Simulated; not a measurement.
# Where the states of liquid tetrahydrofuran at 300 K lie

Liquid tetrahydrofuran at 300 K. The cell, 117 atoms, is a snapshot of molecular dynamics with a classical force field. Computed with PBE (a plane-wave cutoff of 420 eV and the Γ point alone). The curves show what each element contributes.

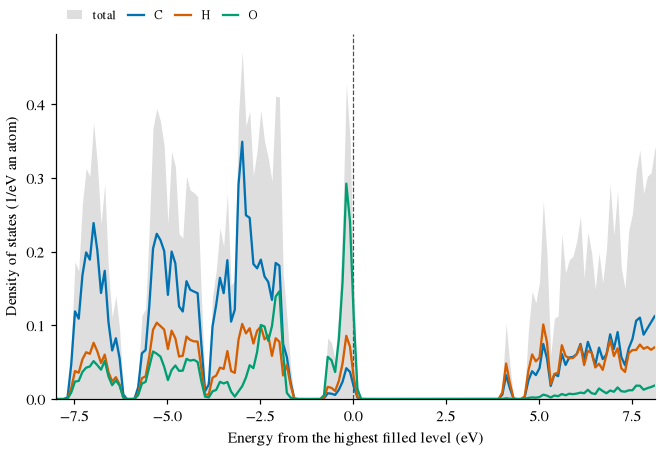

Filled and empty levels are 4.1 eV apart. Only the Γ point was run; other k-points may narrow this a little. The uppermost 1.5 eV of filled states are mostly O p (about 70 %), then H s (20 %). In the first eV above the gap, H s has the largest share (about 40 %). The coloured curves come from projections on atomic orbitals, which miss part of the empty states. The lone peak at 4.1 eV is a single level: the Γ point catches only the bottom of that band, and more k-points would fill the empty stretch above it. Gaps from PBE are as a rule too small. This cell is one sample of the disorder; single levels at the edges of the gap, and with them its width, differ from sample to sample.

Measured cost: 32 s on 4 threads of AMD EPYC 7571, shared host (SCF and DOS, PBE+D3(BJ), H8C4O, 117 atoms, k-mesh 1×1×1, cutoff 420 eV).
